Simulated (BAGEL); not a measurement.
**GaH2SBr (SMILES [SH][GaH][Br]) at 3 levels**

Aim: a comparison of 3 runs (HF/3-21G, HF/6-31G*, HF/def2-SVP) of GaH2SBr. 

The results are computed with BAGEL 1.2.2.

2 further runs of the same task are left out: 1 that didn't finish, 1 set aside as unsound or not needed.

## 1. The molecule

The species is GaH2SBr (5 atoms), meant as a singlet with charge 0. SMILES: `[SH][GaH][Br]`. One bond was lengthened or shortened from a relaxed shape.

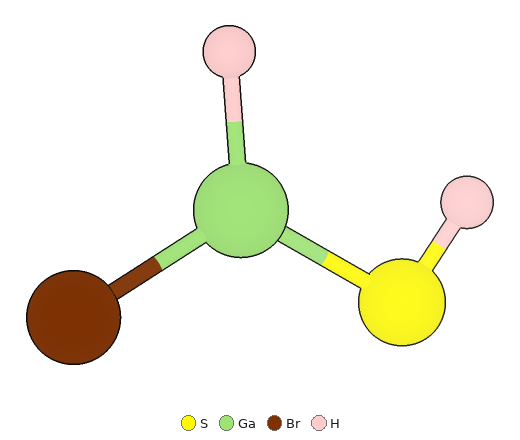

The structure, seen from a chosen angle (sulfur yellow, gallium green, bromine brown, hydrogen pink).

## 2. The energy at HF/3-21G (density fitting with qzvpp-jkfit) (run 1)

Input file job.json:

```json
{ "bagel": [

{
  "title": "molecule",
  "basis": "3-21g",
  "df_basis": "qzvpp-jkfit",
  "angstrom": true,
  "geometry": [
    { "atom": "S", "xyz": [      -1.702113,      -0.647265,      -0.482956 ] },
    { "atom": "Ga", "xyz": [       0.370507,      -0.239535,       0.199014 ] },
    { "atom": "Br", "xyz": [       1.662287,      -1.934705,       1.007514 ] },
    { "atom": "H", "xyz": [      -1.899883,       0.605665,      -0.891506 ] },
    { "atom": "H", "xyz": [       1.158200,       1.373940,       0.178590 ] }
  ]
},

{
  "title": "hf"
},

{
  "title": "print",
  "file": "orbitals.molden",
  "orbitals": true
}

]}
```

The run is started by

```bash
$ BAGEL_NUM_THREADS=1 BAGEL job.json > job.out
```

The log of the run:

```text
* using 1 threads per process

  ===============================================================
  ===============================================================

  *** Geometry ***

  { "atom" : "S", "xyz" : [     -3.216527,     -1.223154,     -0.912655 ] },
  { "atom" : "Ga", "xyz" : [      0.700157,     -0.452656,      0.376082 ] },
  { "atom" : "Br", "xyz" : [      3.141267,     -3.656063,      1.903926 ] },
  { "atom" : "H", "xyz" : [     -3.590259,      1.144541,     -1.684702 ] },
  { "atom" : "H", "xyz" : [      2.188681,      2.596370,      0.337486 ] },

  Number of auxiliary basis functions:      696

  Since a DF basis is specified, we compute 2- and 3-index integrals:
    o Being stored without compression. Storage requirement is 0.021 GB

  Number of basis functions:       61
  Number of electrons      :       84

    * METHOD: MOLECULE                             0.43

  *** RHF ***

  === Nuclear Repulsion ===
   479.5960131280

      * DIIS with orbital gradients will be used.

  === RHF iteration (3-21g) ===
      0      -4870.62433501          0.00766033           0.17
      1      -4870.67238119          0.00227935           0.16
      2      -4870.67688020          0.00057643           0.16
      3      -4870.67726544          0.00010610           0.16
      4      -4870.67727908          0.00002705           0.16
      5      -4870.67728009          0.00000800           0.16
      6      -4870.67728019          0.00000155           0.16
      7      -4870.67728020          0.00000033           0.16
      8      -4870.67728020          0.00000009           0.16
      9      -4870.67728020          0.00000003           0.16
     10      -4870.67728020          0.00000001           0.16
    * SCF iteration converged.

    * Permanent dipole moment:
           (    0.027734,    -1.006926,     0.242926) a.u.

    * METHOD: HF                                   2.07

    * METHOD: PRINT                                0.01

  ===============================================================
```

Wall time 2.7 s (1 thread of Arm Neoverse V2, shared host); peak memory 0.14 GiB.

## 3. A single-point energy at HF/6-31G(d) (density fitting with qzvpp-jkfit, spherical functions) (run 2)

Input file hf.json:

```json
{ "bagel": [

{
  "title": "molecule",
  "basis": "6-31gs.json",
  "df_basis": "qzvpp-jkfit",
  "angstrom": true,
  "geometry": [
    { "atom": "S", "xyz": [      -1.702113,      -0.647265,      -0.482956 ] },
    { "atom": "Ga", "xyz": [       0.370507,      -0.239535,       0.199014 ] },
    { "atom": "Br", "xyz": [       1.662287,      -1.934705,       1.007514 ] },
    { "atom": "H", "xyz": [      -1.899883,       0.605665,      -0.891506 ] },
    { "atom": "H", "xyz": [       1.158200,       1.373940,       0.178590 ] }
  ]
},

{ "title": "hf" },

{ "title": "print", "file": "orbitals.molden", "orbitals": true }

]}
```

The basis set 6-31G* is read from a file made from the Basis Set Exchange's data (not shown).

The run is started by

```bash
$ BAGEL_NUM_THREADS=1 BAGEL hf.json > hf.out
```

The log of the run:

```text
* using 1 threads per process

  ===============================================================
  ===============================================================

  *** Geometry ***

  { "atom" : "S", "xyz" : [     -3.216527,     -1.223154,     -0.912655 ] },
  { "atom" : "Ga", "xyz" : [      0.700157,     -0.452656,      0.376082 ] },
  { "atom" : "Br", "xyz" : [      3.141267,     -3.656063,      1.903926 ] },
  { "atom" : "H", "xyz" : [     -3.590259,      1.144541,     -1.684702 ] },
  { "atom" : "H", "xyz" : [      2.188681,      2.596370,      0.337486 ] },

  Number of auxiliary basis functions:      696

  Since a DF basis is specified, we compute 2- and 3-index integrals:
    o Being stored without compression. Storage requirement is 0.041 GB

  Number of basis functions:       86
  Number of electrons      :       84

    * METHOD: MOLECULE                             0.59

  *** RHF ***

  === Nuclear Repulsion ===
   479.5960131280

      * DIIS with orbital gradients will be used.

  === RHF iteration (6-31gs.json) ===
      0      -4893.74473701          0.00907115           0.24
      1      -4893.80711702          0.00548037           0.24
      2      -4893.82294799          0.00098282           0.24
[... 10 lines of this table left out ...]
     13      -4893.82409375          0.00000000           0.24
    * SCF iteration converged.

    * Permanent dipole moment:
           (    0.210524,    -0.775690,     0.256990) a.u.

    * METHOD: HF                                   3.79

    * METHOD: PRINT                                0.01

  ===============================================================
```

Run time: 4.8 s. Hardware: 1 thread of Arm Neoverse V2, shared host; peak memory 0.19 GiB.

## 4. The energy at HF/def2-SVP (density fitting with qzvpp-jkfit) (run 3)

Input file calc.json:

```json
{ "bagel" : [

{
  "title" : "molecule",
  "basis" : "svp",
  "df_basis" : "qzvpp-jkfit",
  "angstrom" : true,
  "geometry" : [
    { "atom" : "S", "xyz" : [   -1.702113,   -0.647265,   -0.482956 ] },
    { "atom" : "Ga", "xyz" : [    0.370507,   -0.239535,    0.199014 ] },
    { "atom" : "Br", "xyz" : [    1.662287,   -1.934705,    1.007514 ] },
    { "atom" : "H", "xyz" : [   -1.899883,    0.605665,   -0.891506 ] },
    { "atom" : "H", "xyz" : [    1.158200,    1.373940,    0.178590 ] }
  ]
},
{
  "title" : "hf"
},
{
  "title" : "print",
  "file" : "orbitals.molden",
  "orbitals" : true
}

]}
```

The run is started by

```bash
$ BAGEL_NUM_THREADS=1 BAGEL calc.json > calc.out
```

The log of the run:

```text
* using 1 threads per process

  ===============================================================
  ===============================================================

  *** Geometry ***

  { "atom" : "S", "xyz" : [     -3.216527,     -1.223154,     -0.912655 ] },
  { "atom" : "Ga", "xyz" : [      0.700157,     -0.452656,      0.376082 ] },
  { "atom" : "Br", "xyz" : [      3.141267,     -3.656063,      1.903926 ] },
  { "atom" : "H", "xyz" : [     -3.590259,      1.144541,     -1.684702 ] },
  { "atom" : "H", "xyz" : [      2.188681,      2.596370,      0.337486 ] },

  Number of auxiliary basis functions:      696

  Since a DF basis is specified, we compute 2- and 3-index integrals:
    o Being stored without compression. Storage requirement is 0.047 GB

  Number of basis functions:       92
  Number of electrons      :       84

    * METHOD: MOLECULE                             0.51

  *** RHF ***

  === Nuclear Repulsion ===
   479.5960131280

      * DIIS with orbital gradients will be used.

  === RHF iteration (svp) ===
      0      -4893.70645591          0.00669121           0.27
      1      -4893.74858057          0.00345812           0.26
      2      -4893.75708268          0.00087996           0.26
[... 9 lines of this table left out ...]
     12      -4893.75796923          0.00000001           0.26
    * SCF iteration converged.

    * Permanent dipole moment:
           (    0.257244,    -0.690586,     0.257742) a.u.

    * METHOD: HF                                   3.82

    * METHOD: PRINT                                0.01

  ===============================================================
```

Run time: 4.8 s. Hardware: 1 thread of Arm Neoverse V2, shared host; peak memory 0.2 GiB.

## 5. All runs side by side

| run | level | energy (Eh) | dipole moment (D) | HOMO energy (eV) | LUMO energy (eV) | wall time |
| --- | --- | --- | --- | --- | --- | --- |
| 1 | HF/3-21G (density fitting with qzvpp-jkfit) | -4870.677280 | 2.63 | -10.92 | 1.01 | 2.7 s |
| 2 | HF/6-31G* (density fitting with qzvpp-jkfit, spherical functions) | -4893.824094 | 2.14 | -10.84 | 1.13 | 4.8 s |
| 3 | HF/def2-SVP (density fitting with qzvpp-jkfit) | -4893.757969 | 1.98 | -10.77 | 1.36 | 4.8 s |

## 6. Summary of results

```
            quantity           value
 run 3: total energy  -4893.75797 Eh
run 3: dipole moment          1.98 D
  run 3: HOMO energy       -10.77 eV
  run 3: LUMO energy         1.36 eV
run 3: HOMO–LUMO gap        12.14 eV
```

**Reading.** The dipole moment (its size) runs from 1.98 D (HF/def2-SVP) to 2.63 D (HF/3-21G). The HOMO–LUMO gap runs from 11.93 eV (HF/3-21G) to 12.14 eV (HF/def2-SVP). All runs together took 12 s, the longest 4.8 s.
